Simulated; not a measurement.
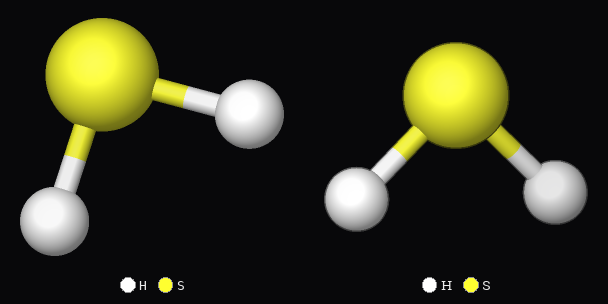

The same structure drawn twice, from different directions.

The geometry was computed by an optimisation with PBE0-D4/def2-TZVP.

**Which formula does it have?**

H2S, 3 atoms: 2 hydrogen and 1 sulfur.

**Which point group does it belong to?**

C2v.

The parts below concern this one geometry. Atoms keep their numbers from picture to picture.

## Shape

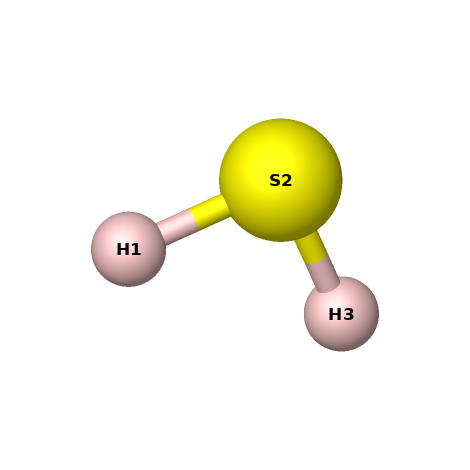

Numbered structure.

List the bonds and their lengths.

| bond | length (Å) |
| --- | --- |
| H1–S2 | 1.341 |
| S2–H3 | 1.341 |

## Dipole moment

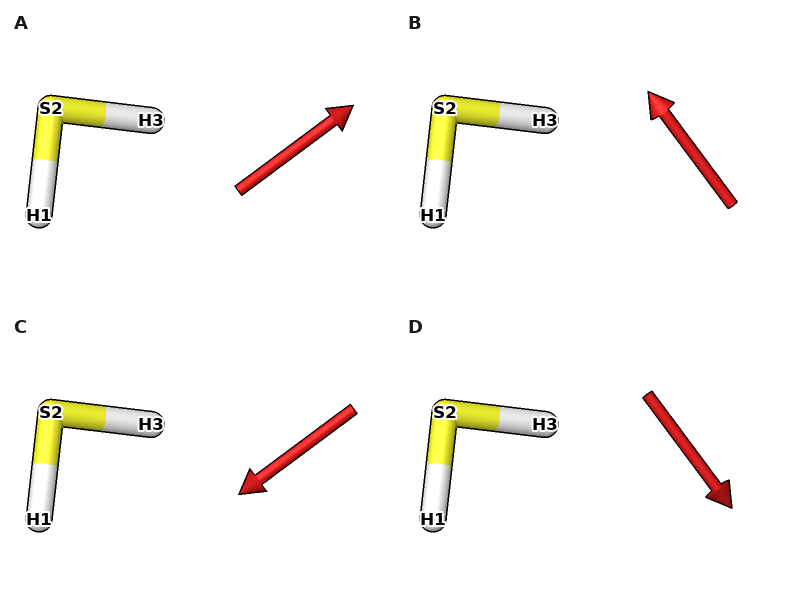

The same molecule four times, each with an arrow. Method: RKS PBE0-D4/def2-TZVP.

**Which arrow points along the dipole moment, from the negative to the positive end?**

D. The dipole moment is 1.16 D; it points from the side of S2 to the side of H1, H3 (the outermost atoms at the two ends).

## Electronic properties

Method: RKS PBE0-D4/def2-TZVPP.

**Estimate the HOMO energy (Kohn–Sham orbital).**

−7.49 eV.

**Give the LUMO energy (Kohn–Sham orbital) at this level.**

0.60 eV.

## Vibrations

Harmonic vibrations computed with RKS PBE0-D4/def2-TZVP at a stationary point of the same level.

**How many vibrational modes are there, and where do they lie?**

3 modes: 1209, 2724, 2739 cm⁻¹.

## Charges

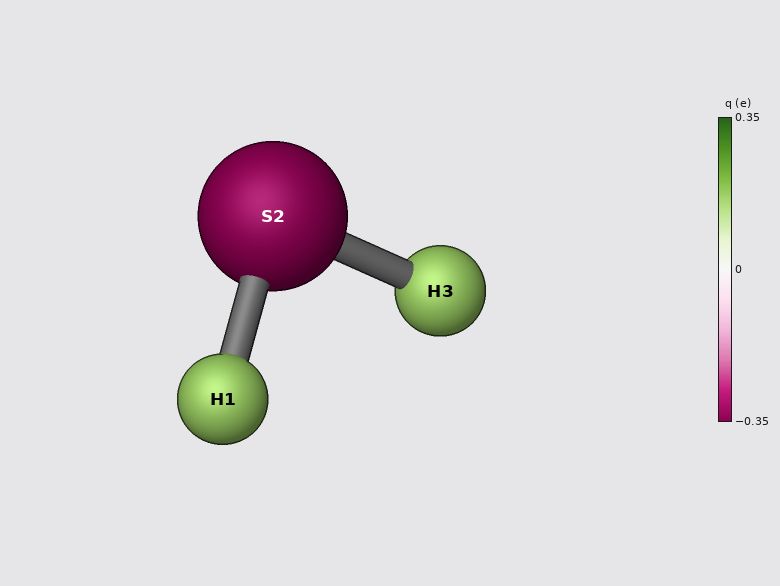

Atoms are coloured by their Mulliken charges. Level of theory: RKS PBE0-D4/def2-TZVP.

List the Mulliken charges.

| atom | value (e) |
| --- | --- |
| H1 | 0.17 |
| S2 | −0.35 |
| H3 | 0.17 |

Mulliken values depend strongly on the basis set and can even reverse the polarity of a bond.

Wall times with 3 atoms in the input: PBE0-D4/def2-TZVP relaxation, 0.2 s; PBE0-D4/def2-TZVPP, 0.25 s; PBE0-D4/def2-TZVP vibrational analysis, 0.8 s. They ran on 4 threads of Arm Neoverse V1. Launch command: `dft run in.yaml --threads 4 --pin off --events-out ev --progress --plain --max-ram 9574MiB`. Each time covers all that its run computed. The hosts were shared with other jobs. The program was a development build.
